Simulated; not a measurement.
# ThP: the cost of one run

Program: an electronic-structure code. Level of theory: DFT PBE, scalar-relativistic, plane waves, PAW. These are calculated values, not measurements.

### Step 1. The structure to begin with

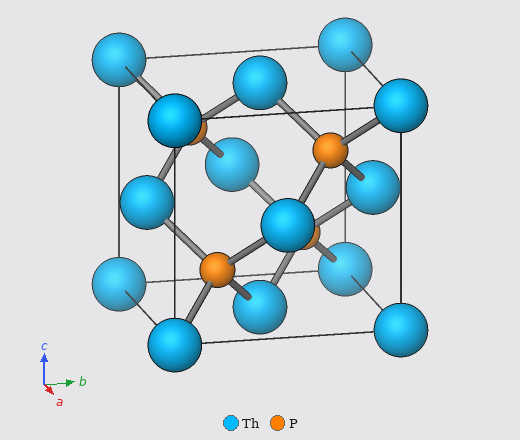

Start, viewed slightly off an axis; thorium blue, phosphorus orange. Atoms on the faces are drawn again on the opposite ones. The cell drawn here is the conventional one, which holds 4 of the cells typed in the input.

Structure file:

```cif
data_structure
_symmetry_space_group_name_H-M 'F-43m'
_symmetry_Int_Tables_number 216
_cell_length_a 6.4397
_cell_length_b 6.4397
_cell_length_c 6.4397
_cell_angle_alpha 90.000
_cell_angle_beta 90.000
_cell_angle_gamma 90.000
_cell_volume 267.05
loop_
_atom_site_label
_atom_site_type_symbol
_atom_site_symmetry_multiplicity
_atom_site_Wyckoff_symbol
_atom_site_fract_x
_atom_site_fract_y
_atom_site_fract_z
_atom_site_occupancy
Th1 Th 4 a 0.00000 0.00000 0.00000 1
P1 P 4 d 0.25000 0.25000 0.75000 1
```

This cell was relaxed beforehand with the same method: volume 33.38 Å³/atom, gap on the mesh none (metal).

### Step 2. The bulk in the cell of the plane

Input file input.yaml:

```yaml
crystal:
  lattice:
    - [4.5535278396, 0.0, 0.0]
    - [-2.2767639198, 3.9434707859, 0.0]
    - [2.2767639198, -1.314490262, 3.7179399122]
  atoms:
    - { symbol: Th, position: [0.0, 0.0, 0.0] }
    - { symbol: P, position: [0.25, 0.75, 0.25] }
basis:
  ecutwfc: 420
kpoints:
  mp_grid: { grid: [9, 9, 9] }
hamiltonian:
  xc: pbe
scf:
  occupations: { method: gaussian, width: 0.1 }
output:
  forces: true
  stress: true
  eigenvalues: true
```

Command:

```console
$ dft run input.yaml --threads 2 --pin off --max-ram 5632MiB --backend cpu --events-out ev --progress --plain --runs-dir out
```

What time and memory should one allow on 2 threads of Arm Neoverse V1, shared host?

About 2 s, with a peak of 0.36 GiB.
